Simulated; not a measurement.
**Run report: SiF4, molecular dynamics (part 1 of 3)**

The run: molecular dynamics of SiF4. Method and program: RKS PBE0/6-31G.

One setting was made poor on purpose. It belongs to a series of runs on one base structure; here: dynamics from the start. Figures and captions count atoms from 1; the log counts them from 0 in places.

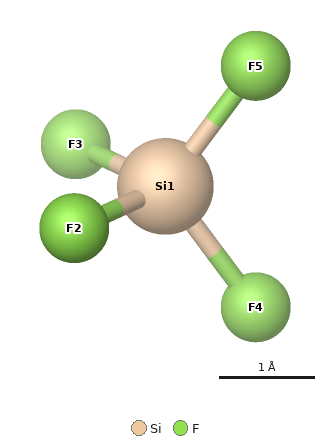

**Figure 1.** The structure as given in the input (ball-and-stick view, seen at a tilt; atoms are numbered from 1 in the order of the input). Bond lengths as drawn: F–Si 1.65 Å.

## Input
```yaml
crystal:
  periodic: [false, false, false]
  atoms:
    - { symbol: Si, position_ang: [0.000302, 0.0, 0.000286] }
    - { symbol: F, position_ang: [0.000141, 0.0, 1.648009] }
    - { symbol: F, position_ang: [1.553875, 0.0, -0.548714] }
    - { symbol: F, position_ang: [-0.776359, 1.345368, -0.549041] }
    - { symbol: F, position_ang: [-0.776359, -1.345368, -0.549041] }
basis:
  gaussian: { orbitals: "6-31G" }
hamiltonian:
  xc: pbe0
md:
  timestep: 2.0
  n_steps: 500
  ensemble: nvt_nose_hoover
  temperature: 300.0
  initial_velocities: maxwell_boltzmann
  seed: 138248
  nose_hoover: { tau: 3.0, chain_length: 1 }
```

Launch command:
```bash
dft run input.yaml --threads 1 --pin off --max-ram 2048MiB --backend cpu --events-out ev --progress --plain --runs-dir out
```

## Log
```
Engine: dft, x86_64-unknown-linux-gnu
Functional definition: PBE0
  parameter a = 0.25
  parameter kappa = 0.804
  parameter beta = 0.06672455060314922
  exchange = (1 - a)*pbe_x(kappa = kappa, mu = beta*pi^2/3) + a*exact_x
  correlation = pbe_c(beta = beta)
516 factors; integrals over basis functions are off by at most 7.2e-5 eV
mean field evaluation 1: about -18727.8380 eV, gradient 5.2e1 eV
mean field evaluation 2: about -18723.9406 eV, gradient 7.5e1 eV
mean field evaluation 4: about -18732.5616 eV, gradient 6.4e-2 eV
mean field evaluation 8: about -18732.5674 eV, gradient 9.8e-4 eV
mean field -18732.56739409 eV, -688.4091543427 hartree, gradient 3.0e-5 eV, S^2 0.000000; 0 other end points of the search recorded, 0 dependent functions left out
the calculation of the forces begins
reference -18732.56741895 eV, -688.4091552563 hartree; 25, 25 occupied and 24, 24 virtual orbitals, 516 factors
md step     0: t =     0.00 fs  T =   300.0 K  F+E_penalty+E_count = -18732.56739409 eV  E_kin = 0.116334 eV  conserved = -18732.45106009 eV  (20 SCF iters)
these checks for a lower state are left out or cut short: starts, cluster_reference, orbital_swaps, neighbouring_geometries, increment
516 factors; integrals over basis functions are off by at most 7.3e-5 eV
mean field evaluation 16: about -18732.5607 eV, gradient 1.2e-5 eV
mean field -18732.56073407 eV, -688.4089095912 hartree, gradient 1.2e-5 eV, S^2 0.000000; 0 other end points of the search recorded, 0 dependent functions left out
the calculation of the forces begins
reference -18732.56075892 eV, -688.4089105046 hartree; 25, 25 occupied and 24, 24 virtual orbitals, 516 factors
md step     1: t =     2.00 fs  T =   285.0 K  F+E_penalty+E_count = -18732.56073407 eV  E_kin = 0.110526 eV  conserved = -18732.45087831 eV  (22 SCF iters)
[... from here on the SCF iterations and repeated set-up lines of each step are left out, up to the last step ...]
md step     2: t =     4.00 fs  T =   256.7 K  F+E_penalty+E_count = -18732.54342793 eV  E_kin = 0.099545 eV  conserved = -18732.45037187 eV  (22 SCF iters)
md step     3: t =     6.00 fs  T =   247.3 K  F+E_penalty+E_count = -18732.52180603 eV  E_kin = 0.095910 eV  conserved = -18732.44974677 eV  (22 SCF iters)
md step     4: t =     8.00 fs  T =   285.1 K  F+E_penalty+E_count = -18732.50291166 eV  E_kin = 0.110549 eV  conserved = -18732.44925902 eV  (22 SCF iters)
md step     5: t =    10.00 fs  T =   374.7 K  F+E_penalty+E_count = -18732.49317974 eV  E_kin = 0.145313 eV  conserved = -18732.44916731 eV  (22 SCF iters)
md step     6: t =    12.00 fs  T =   431.3 K  F+E_penalty+E_count = -18732.49525098 eV  E_kin = 0.167259 eV  conserved = -18732.44957885 eV  (22 SCF iters)
md step     7: t =    14.00 fs  T =   360.0 K  F+E_penalty+E_count = -18732.50297289 eV  E_kin = 0.139596 eV  conserved = -18732.45021346 eV  (22 SCF iters)
md step     8: t =    16.00 fs  T =   251.2 K  F+E_penalty+E_count = -18732.50749257 eV  E_kin = 0.097410 eV  conserved = -18732.45068787 eV  (22 SCF iters)
md step     9: t =    18.00 fs  T =   188.7 K  F+E_penalty+E_count = -18732.50559927 eV  E_kin = 0.073166 eV  conserved = -18732.45088481 eV  (22 SCF iters)
md step    10: t =    20.00 fs  T =   176.1 K  F+E_penalty+E_count = -18732.49684938 eV  E_kin = 0.068270 eV  conserved = -18732.45081863 eV  (22 SCF iters)
md step    11: t =    22.00 fs  T =   211.9 K  F+E_penalty+E_count = -18732.47989352 eV  E_kin = 0.082190 eV  conserved = -18732.45048118 eV  (22 SCF iters)
md step    12: t =    24.00 fs  T =   309.8 K  F+E_penalty+E_count = -18732.45164571 eV  E_kin = 0.120138 eV  conserved = -18732.44982026 eV  (22 SCF iters)
md step    13: t =    26.00 fs  T =   437.8 K  F+E_penalty+E_count = -18732.41048087 eV  E_kin = 0.169776 eV  conserved = -18732.44886322 eV  (22 SCF iters)
md step    14: t =    28.00 fs  T =   438.0 K  F+E_penalty+E_count = -18732.36660622 eV  E_kin = 0.169842 eV  conserved = -18732.44803685 eV  (22 SCF iters)
md step    15: t =    30.00 fs  T =   316.7 K  F+E_penalty+E_count = -18732.33945714 eV  E_kin = 0.122791 eV  conserved = -18732.44789772 eV  (22 SCF iters)
md step    16: t =    32.00 fs  T =   241.9 K  F+E_penalty+E_count = -18732.33391426 eV  E_kin = 0.093793 eV  conserved = -18732.44837812 eV  (23 SCF iters)
md step    17: t =    34.00 fs  T =   245.0 K  F+E_penalty+E_count = -18732.34180845 eV  E_kin = 0.095025 eV  conserved = -18732.44909726 eV  (22 SCF iters)
md step    18: t =    36.00 fs  T =   294.4 K  F+E_penalty+E_count = -18732.35250114 eV  E_kin = 0.114167 eV  conserved = -18732.44970894 eV  (21 SCF iters)
md step    19: t =    38.00 fs  T =   334.8 K  F+E_penalty+E_count = -18732.35539409 eV  E_kin = 0.129832 eV  conserved = -18732.44994290 eV  (22 SCF iters)
md step    20: t =    40.00 fs  T =   314.7 K  F+E_penalty+E_count = -18732.34417965 eV  E_kin = 0.122027 eV  conserved = -18732.44970060 eV  (22 SCF iters)
md step    21: t =    42.00 fs  T =   257.0 K  F+E_penalty+E_count = -18732.32199937 eV  E_kin = 0.099648 eV  conserved = -18732.44910729 eV  (22 SCF iters)
md step    22: t =    44.00 fs  T =   221.9 K  F+E_penalty+E_count = -18732.29745267 eV  E_kin = 0.086030 eV  conserved = -18732.44839407 eV  (22 SCF iters)
md step    23: t =    46.00 fs  T =   250.2 K  F+E_penalty+E_count = -18732.27827334 eV  E_kin = 0.097039 eV  conserved = -18732.44777946 eV  (22 SCF iters)
md step    24: t =    48.00 fs  T =   367.3 K  F+E_penalty+E_count = -18732.27046176 eV  E_kin = 0.142423 eV  conserved = -18732.44748204 eV  (22 SCF iters)
md step    25: t =    50.00 fs  T =   483.7 K  F+E_penalty+E_count = -18732.27671115 eV  E_kin = 0.187567 eV  conserved = -18732.44772269 eV  (22 SCF iters)
md step    26: t =    52.00 fs  T =   404.7 K  F+E_penalty+E_count = -18732.29074834 eV  E_kin = 0.156942 eV  conserved = -18732.44844689 eV  (22 SCF iters)
md step    27: t =    54.00 fs  T =   257.2 K  F+E_penalty+E_count = -18732.30341818 eV  E_kin = 0.099741 eV  conserved = -18732.44920637 eV  (22 SCF iters)
md step    28: t =    56.00 fs  T =   183.3 K  F+E_penalty+E_count = -18732.31232208 eV  E_kin = 0.071085 eV  conserved = -18732.44972150 eV  (22 SCF iters)
md step    29: t =    58.00 fs  T =   177.3 K  F+E_penalty+E_count = -18732.31775258 eV  E_kin = 0.068734 eV  conserved = -18732.44992448 eV  (22 SCF iters)
md step    30: t =    60.00 fs  T =   230.6 K  F+E_penalty+E_count = -18732.31942556 eV  E_kin = 0.089413 eV  conserved = -18732.44974886 eV  (22 SCF iters)
md step    31: t =    62.00 fs  T =   347.1 K  F+E_penalty+E_count = -18732.31661277 eV  E_kin = 0.134598 eV  conserved = -18732.44910646 eV  (22 SCF iters)
md step    32: t =    64.00 fs  T =   452.2 K  F+E_penalty+E_count = -18732.31158387 eV  E_kin = 0.175354 eV  conserved = -18732.44817406 eV  (22 SCF iters)
md step    33: t =    66.00 fs  T =   406.6 K  F+E_penalty+E_count = -18732.31382724 eV  E_kin = 0.157687 eV  conserved = -18732.44771994 eV  (22 SCF iters)
md step    34: t =    68.00 fs  T =   296.8 K  F+E_penalty+E_count = -18732.32966910 eV  E_kin = 0.115098 eV  conserved = -18732.44812687 eV  (22 SCF iters)
md step    35: t =    70.00 fs  T =   240.7 K  F+E_penalty+E_count = -18732.35392992 eV  E_kin = 0.093342 eV  conserved = -18732.44892038 eV  (22 SCF iters)
md step    36: t =    72.00 fs  T =   237.8 K  F+E_penalty+E_count = -18732.37889758 eV  E_kin = 0.092207 eV  conserved = -18732.44962825 eV  (22 SCF iters)
md step    37: t =    74.00 fs  T =   264.2 K  F+E_penalty+E_count = -18732.39909047 eV  E_kin = 0.102437 eV  conserved = -18732.45002197 eV  (22 SCF iters)
md step    38: t =    76.00 fs  T =   297.1 K  F+E_penalty+E_count = -18732.41127496 eV  E_kin = 0.115200 eV  conserved = -18732.45004305 eV  (21 SCF iters)
md step    39: t =    78.00 fs  T =   313.9 K  F+E_penalty+E_count = -18732.41516635 eV  E_kin = 0.121739 eV  conserved = -18732.44977034 eV  (22 SCF iters)
md step    40: t =    80.00 fs  T =   308.6 K  F+E_penalty+E_count = -18732.41438846 eV  E_kin = 0.119685 eV  conserved = -18732.44937760 eV  (22 SCF iters)
md step    41: t =    82.00 fs  T =   299.4 K  F+E_penalty+E_count = -18732.41506677 eV  E_kin = 0.116116 eV  conserved = -18732.44903440 eV  (22 SCF iters)
md step    42: t =    84.00 fs  T =   306.5 K  F+E_penalty+E_count = -18732.42279736 eV  E_kin = 0.118858 eV  conserved = -18732.44885266 eV  (23 SCF iters)
md step    43: t =    86.00 fs  T =   329.1 K  F+E_penalty+E_count = -18732.44047440 eV  E_kin = 0.127616 eV  conserved = -18732.44890281 eV  (22 SCF iters)
md step    44: t =    88.00 fs  T =   341.9 K  F+E_penalty+E_count = -18732.46678027 eV  E_kin = 0.132599 eV  conserved = -18732.44921109 eV  (22 SCF iters)
md step    45: t =    90.00 fs  T =   322.6 K  F+E_penalty+E_count = -18732.49591284 eV  E_kin = 0.125112 eV  conserved = -18732.44970984 eV  (22 SCF iters)
md step    46: t =    92.00 fs  T =   282.7 K  F+E_penalty+E_count = -18732.52087900 eV  E_kin = 0.109624 eV  conserved = -18732.45022965 eV  (22 SCF iters)
md step    47: t =    94.00 fs  T =   248.4 K  F+E_penalty+E_count = -18732.53755323 eV  E_kin = 0.096307 eV  conserved = -18732.45060492 eV  (22 SCF iters)
md step    48: t =    96.00 fs  T =   233.9 K  F+E_penalty+E_count = -18732.54502459 eV  E_kin = 0.090714 eV  conserved = -18732.45074011 eV  (22 SCF iters)
md step    49: t =    98.00 fs  T =   244.0 K  F+E_penalty+E_count = -18732.54397804 eV  E_kin = 0.094616 eV  conserved = -18732.45060259 eV  (22 SCF iters)
md step    50: t =   100.00 fs  T =   280.1 K  F+E_penalty+E_count = -18732.53606064 eV  E_kin = 0.108629 eV  conserved = -18732.45021499 eV  (22 SCF iters)
md step    51: t =   102.00 fs  T =   334.5 K  F+E_penalty+E_count = -18732.52478918 eV  E_kin = 0.129705 eV  conserved = -18732.44970385 eV  (22 SCF iters)
md step    52: t =   104.00 fs  T =   373.3 K  F+E_penalty+E_count = -18732.51635782 eV  E_kin = 0.144769 eV  conserved = -18732.44934494 eV  (22 SCF iters)
md step    53: t =   106.00 fs  T =   359.3 K  F+E_penalty+E_count = -18732.51643194 eV  E_kin = 0.139316 eV  conserved = -18732.44938844 eV  (22 SCF iters)
md step    54: t =   108.00 fs  T =   309.4 K  F+E_penalty+E_count = -18732.52446607 eV  E_kin = 0.119983 eV  conserved = -18732.44976857 eV  (22 SCF iters)
md step    55: t =   110.00 fs  T =   266.5 K  F+E_penalty+E_count = -18732.53491144 eV  E_kin = 0.103352 eV  conserved = -18732.45022092 eV  (21 SCF iters)
md step    56: t =   112.00 fs  T =   247.9 K  F+E_penalty+E_count = -18732.54248486 eV  E_kin = 0.096144 eV  conserved = -18732.45055523 eV  (22 SCF iters)
md step    57: t =   114.00 fs  T =   252.0 K  F+E_penalty+E_count = -18732.54375354 eV  E_kin = 0.097725 eV  conserved = -18732.45068774 eV  (22 SCF iters)
md step    58: t =   116.00 fs  T =   271.3 K  F+E_penalty+E_count = -18732.53647496 eV  E_kin = 0.105185 eV  conserved = -18732.45058227 eV  (21 SCF iters)
md step    59: t =   118.00 fs  T =   294.0 K  F+E_penalty+E_count = -18732.51963540 eV  E_kin = 0.114000 eV  conserved = -18732.45023310 eV  (22 SCF iters)
md step    60: t =   120.00 fs  T =   307.5 K  F+E_penalty+E_count = -18732.49477882 eV  E_kin = 0.119234 eV  conserved = -18732.44970456 eV  (22 SCF iters)
md step    61: t =   122.00 fs  T =   309.5 K  F+E_penalty+E_count = -18732.46700933 eV  E_kin = 0.120005 eV  conserved = -18732.44916590 eV  (22 SCF iters)
md step    62: t =   124.00 fs  T =   312.1 K  F+E_penalty+E_count = -18732.44329359 eV  E_kin = 0.121022 eV  conserved = -18732.44884226 eV  (22 SCF iters)
md step    63: t =   126.00 fs  T =   324.8 K  F+E_penalty+E_count = -18732.42856124 eV  E_kin = 0.125970 eV  conserved = -18732.44887845 eV  (22 SCF iters)
md step    64: t =   128.00 fs  T =   335.9 K  F+E_penalty+E_count = -18732.42259973 eV  E_kin = 0.130256 eV  conserved = -18732.44922555 eV  (22 SCF iters)
md step    65: t =   130.00 fs  T =   322.3 K  F+E_penalty+E_count = -18732.42014555 eV  E_kin = 0.124973 eV  conserved = -18732.44965981 eV  (22 SCF iters)
md step    66: t =   132.00 fs  T =   284.5 K  F+E_penalty+E_count = -18732.41492950 eV  E_kin = 0.110337 eV  conserved = -18732.44993259 eV  (22 SCF iters)
md step    67: t =   134.00 fs  T =   247.4 K  F+E_penalty+E_count = -18732.40381416 eV  E_kin = 0.095953 eV  conserved = -18732.44991932 eV  (22 SCF iters)
md step    68: t =   136.00 fs  T =   232.6 K  F+E_penalty+E_count = -18732.38683973 eV  E_kin = 0.090195 eV  conserved = -18732.44961831 eV  (22 SCF iters)
md step    69: t =   138.00 fs  T =   253.6 K  F+E_penalty+E_count = -18732.36546487 eV  E_kin = 0.098322 eV  conserved = -18732.44909021 eV  (22 SCF iters)
md step    70: t =   140.00 fs  T =   318.9 K  F+E_penalty+E_count = -18732.34213129 eV  E_kin = 0.123681 eV  conserved = -18732.44845949 eV  (22 SCF iters)
md step    71: t =   142.00 fs  T =   400.3 K  F+E_penalty+E_count = -18732.32121761 eV  E_kin = 0.155244 eV  conserved = -18732.44795598 eV  (22 SCF iters)
md step    72: t =   144.00 fs  T =   405.8 K  F+E_penalty+E_count = -18732.30873533 eV  E_kin = 0.157377 eV  conserved = -18732.44786526 eV  (22 SCF iters)
md step    73: t =   146.00 fs  T =   326.7 K  F+E_penalty+E_count = -18732.30741868 eV  E_kin = 0.126697 eV  conserved = -18732.44826995 eV  (22 SCF iters)
md step    74: t =   148.00 fs  T =   256.4 K  F+E_penalty+E_count = -18732.31344299 eV  E_kin = 0.099415 eV  conserved = -18732.44896652 eV  (22 SCF iters)
md step    75: t =   150.00 fs  T =   230.1 K  F+E_penalty+E_count = -18732.32005580 eV  E_kin = 0.089221 eV  conserved = -18732.44961169 eV  (22 SCF iters)
md step    76: t =   152.00 fs  T =   238.3 K  F+E_penalty+E_count = -18732.32099935 eV  E_kin = 0.092418 eV  conserved = -18732.44984986 eV  (22 SCF iters)
md step    77: t =   154.00 fs  T =   268.9 K  F+E_penalty+E_count = -18732.31221735 eV  E_kin = 0.104278 eV  conserved = -18732.44939782 eV  (22 SCF iters)
md step    78: t =   156.00 fs  T =   313.8 K  F+E_penalty+E_count = -18732.29505474 eV  E_kin = 0.121680 eV  conserved = -18732.44825287 eV  (21 SCF iters)
md step    79: t =   158.00 fs  T =   364.8 K  F+E_penalty+E_count = -18732.28032327 eV  E_kin = 0.141468 eV  conserved = -18732.44699643 eV  (22 SCF iters)
md step    80: t =   160.00 fs  T =   398.0 K  F+E_penalty+E_count = -18732.28446639 eV  E_kin = 0.154332 eV  conserved = -18732.44660295 eV  (22 SCF iters)
md step    81: t =   162.00 fs  T =   377.4 K  F+E_penalty+E_count = -18732.31238125 eV  E_kin = 0.146352 eV  conserved = -18732.44735973 eV  (22 SCF iters)
md step    82: t =   164.00 fs  T =   314.3 K  F+E_penalty+E_count = -18732.35037495 eV  E_kin = 0.121865 eV  conserved = -18732.44855390 eV  (22 SCF iters)
md step    83: t =   166.00 fs  T =   255.4 K  F+E_penalty+E_count = -18732.38354360 eV  E_kin = 0.099056 eV  conserved = -18732.44953026 eV  (22 SCF iters)
md step    84: t =   168.00 fs  T =   224.1 K  F+E_penalty+E_count = -18732.40644589 eV  E_kin = 0.086884 eV  conserved = -18732.45009883 eV  (22 SCF iters)
md step    85: t =   170.00 fs  T =   222.3 K  F+E_penalty+E_count = -18732.41922529 eV  E_kin = 0.086204 eV  conserved = -18732.45027551 eV  (22 SCF iters)
md step    86: t =   172.00 fs  T =   249.6 K  F+E_penalty+E_count = -18732.42332574 eV  E_kin = 0.096782 eV  conserved = -18732.45010805 eV  (22 SCF iters)
md step    87: t =   174.00 fs  T =   302.6 K  F+E_penalty+E_count = -18732.42074648 eV  E_kin = 0.117336 eV  conserved = -18732.44965157 eV  (22 SCF iters)
md step    88: t =   176.00 fs  T =   358.7 K  F+E_penalty+E_count = -18732.41572139 eV  E_kin = 0.139100 eV  conserved = -18732.44903503 eV  (22 SCF iters)
md step    89: t =   178.00 fs  T =   375.1 K  F+E_penalty+E_count = -18732.41611093 eV  E_kin = 0.145464 eV  conserved = -18732.44853049 eV  (22 SCF iters)
md step    90: t =   180.00 fs  T =   345.0 K  F+E_penalty+E_count = -18732.42923051 eV  E_kin = 0.133789 eV  conserved = -18732.44843300 eV  (22 SCF iters)
md step    91: t =   182.00 fs  T =   307.4 K  F+E_penalty+E_count = -18732.45495269 eV  E_kin = 0.119201 eV  conserved = -18732.44881358 eV  (22 SCF iters)
md step    92: t =   184.00 fs  T =   284.6 K  F+E_penalty+E_count = -18732.48638155 eV  E_kin = 0.110371 eV  conserved = -18732.44948718 eV  (22 SCF iters)
md step    93: t =   186.00 fs  T =   272.9 K  F+E_penalty+E_count = -18732.51526061 eV  E_kin = 0.105820 eV  conserved = -18732.45017530 eV  (22 SCF iters)
md step    94: t =   188.00 fs  T =   264.2 K  F+E_penalty+E_count = -18732.53547958 eV  E_kin = 0.102443 eV  conserved = -18732.45065133 eV  (22 SCF iters)
md step    95: t =   190.00 fs  T =   256.7 K  F+E_penalty+E_count = -18732.54424710 eV  E_kin = 0.099549 eV  conserved = -18732.45079211 eV  (22 SCF iters)
md step    96: t =   192.00 fs  T =   255.1 K  F+E_penalty+E_count = -18732.54198336 eV  E_kin = 0.098932 eV  conserved = -18732.45058288 eV  (22 SCF iters)
md step    97: t =   194.00 fs  T =   267.9 K  F+E_penalty+E_count = -18732.53173054 eV  E_kin = 0.103872 eV  conserved = -18732.45010557 eV  (22 SCF iters)
md step    98: t =   196.00 fs  T =   303.1 K  F+E_penalty+E_count = -18732.51880689 eV  E_kin = 0.117552 eV  conserved = -18732.44953969 eV  (21 SCF iters)
md step    99: t =   198.00 fs  T =   354.7 K  F+E_penalty+E_count = -18732.51034700 eV  E_kin = 0.137560 eV  conserved = -18732.44916070 eV  (22 SCF iters)
md step   100: t =   200.00 fs  T =   381.7 K  F+E_penalty+E_count = -18732.51229010 eV  E_kin = 0.148004 eV  conserved = -18732.44921847 eV  (22 SCF iters)
md step   101: t =   202.00 fs  T =   347.6 K  F+E_penalty+E_count = -18732.52364093 eV  E_kin = 0.134796 eV  conserved = -18732.44967336 eV  (22 SCF iters)
md step   102: t =   204.00 fs  T =   284.6 K  F+E_penalty+E_count = -18732.53695172 eV  E_kin = 0.110350 eV  conserved = -18732.45021202 eV  (22 SCF iters)
md step   103: t =   206.00 fs  T =   238.4 K  F+E_penalty+E_count = -18732.54584841 eV  E_kin = 0.092430 eV  conserved = -18732.45059014 eV  (22 SCF iters)
md step   104: t =   208.00 fs  T =   222.8 K  F+E_penalty+E_count = -18732.54761244 eV  E_kin = 0.086410 eV  conserved = -18732.45072897 eV  (22 SCF iters)
md step   105: t =   210.00 fs  T =   237.6 K  F+E_penalty+E_count = -18732.54111648 eV  E_kin = 0.092135 eV  conserved = -18732.45061949 eV  (22 SCF iters)
md step   106: t =   212.00 fs  T =   279.4 K  F+E_penalty+E_count = -18732.52544596 eV  E_kin = 0.108349 eV  conserved = -18732.45026678 eV  (22 SCF iters)
md step   107: t =   214.00 fs  T =   332.2 K  F+E_penalty+E_count = -18732.50079008 eV  E_kin = 0.128815 eV  conserved = -18732.44971383 eV  (22 SCF iters)
md step   108: t =   216.00 fs  T =   358.0 K  F+E_penalty+E_count = -18732.47135677 eV  E_kin = 0.138836 eV  conserved = -18732.44911995 eV  (22 SCF iters)
md step   109: t =   218.00 fs  T =   337.8 K  F+E_penalty+E_count = -18732.44600145 eV  E_kin = 0.130999 eV  conserved = -18732.44875228 eV  (22 SCF iters)
md step   110: t =   220.00 fs  T =   305.1 K  F+E_penalty+E_count = -18732.43196334 eV  E_kin = 0.118317 eV  conserved = -18732.44878464 eV  (22 SCF iters)
md step   111: t =   222.00 fs  T =   293.0 K  F+E_penalty+E_count = -18732.42930088 eV  E_kin = 0.113632 eV  conserved = -18732.44915505 eV  (22 SCF iters)
md step   112: t =   224.00 fs  T =   299.4 K  F+E_penalty+E_count = -18732.43227979 eV  E_kin = 0.116093 eV  conserved = -18732.44964988 eV  (22 SCF iters)
```

Cost: the PBE0/6-31G dynamics run behind this (5 atoms in its input) took 4.2 min of wall time on one thread of AMD EPYC 9R45 (Zen 5), with a peak memory of 0.12 GiB. The host was shared, and the program was a development build.
